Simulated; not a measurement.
# F-AlN-H chair under W2COS MXene, AA: dipole of the cell against applied field, fitted and tested on a withheld row

System: F-AlN-H chair under W2COS MXene, AA, 1 H, 1 N, 1 Al, 1 F, 1 S, 2 W, 1 C and 1 O in the cell. Cell as run: a = 3.152, b = 3.152, c = 29.393 Å, angles 90.0, 90.0, 120.0°, 9 atoms. From the study “Stack of F-AlN-H chair under W2COS MXene, unshifted in a perpendicular field”.

Method: plane-wave DFT, PBE-D3(BJ), built-in PAW; response to a field along the normal, atoms held. The program's warnings: vacuum below Fermi, vacuum density over bound and xc potential rough in thin density. There is no gap over 0.03 eV, with or without the field. The main runs have no spin polarisation; a magnetic state could lie lower and would change these results. The field series itself is without spin-orbit coupling.

Results; the value marked ? is withheld:

```csv
applied field (V/Å),dipole of the cell (e·Å)
-0.3,-0.3910
-0.1,?
0,-0.1824
0.1,-0.1095
0.5,0.1932
```

Fit the rows given and predict the dipole of the cell at applied field = -0.1 V/Å.

**Law.** In a weak field the induced dipole is proportional to the field, so the points should lie on a straight line whose intercept is the permanent dipole. In symbols, p = c0 + c1 F, with dipole of the cell in e·Å.

**Fit.** Least squares on 4 rows: the means are 0.075 for F and -0.122425 for the value; the sums about the means are Sxx = 0.3275 and Sxy = 0.239678. So c1 = Sxy/Sxx = 0.73184 and c0 = -0.122425 − c1 × 0.075 = -0.177313.

```csv
applied field (V/Å),computed,fit,computed − fit
-0.3,-0.3910,-0.39687,0.00587
0,-0.1824,-0.17731,-0.00509
0.1,-0.1095,-0.10413,-0.00537
0.5,0.1932,0.18861,0.00459
```

The slope, 0.732 e Å²/V, is the response of the cell; times 14.40 eV Å it is a polarisability volume α of 10.5 Å³. Over the cell's area of 8.604 Å², 4πα/A = 15.4 Å, which in a slab model is d (1 − 1/ε).

**Prediction.** At applied field = -0.1 V/Å the law predicts -0.25050 e·Å. The computed value is -0.2536 e·Å, 0.00310 below the prediction (1.2 % of it). The row lies between fitted rows, so this is an interpolation. The miss is smaller than the rms residual of the fit, 0.00525.

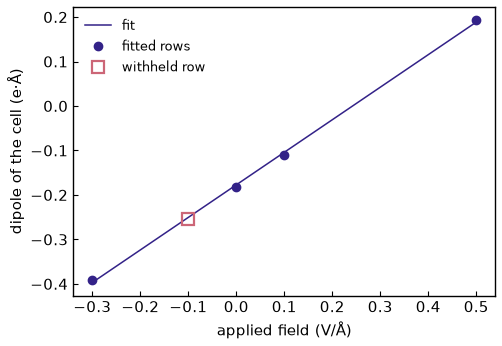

The rows, the fitted law and the withheld row.

Wall times in the study that this comes from, which may hold more runs than are used here (PBE-D3(BJ), AlHW2CSNOF, 9 atoms, k-mesh 18×18×1, cutoff 420 eV), all on 4 threads of Intel Xeon Platinum 8375C at 2.90GHz (Ice Lake), shared host:

| run | runs | wall time |
| --- | --- | --- |
| SCF, bands and DOS | 2 | 62 to 77 s each |
| SCF and bands | 3 | 38 to 47 s each |

[Logs are printed without paths, hosts, clocks, repeated set-up lines and the standing remarks that a program may print on its own settings, such as how far it seeks lower states.]

[Hosts, paths, dates, database ids (printed as entryN), source tags and the programs' standing remarks are cut or masked in the printed files.]

[Maps of the electrostatic potential energy from the program leave out the sawtooth potential of an applied field or a dipole correction, so their vacuum need not be flat; planar profiles and work functions include it.]
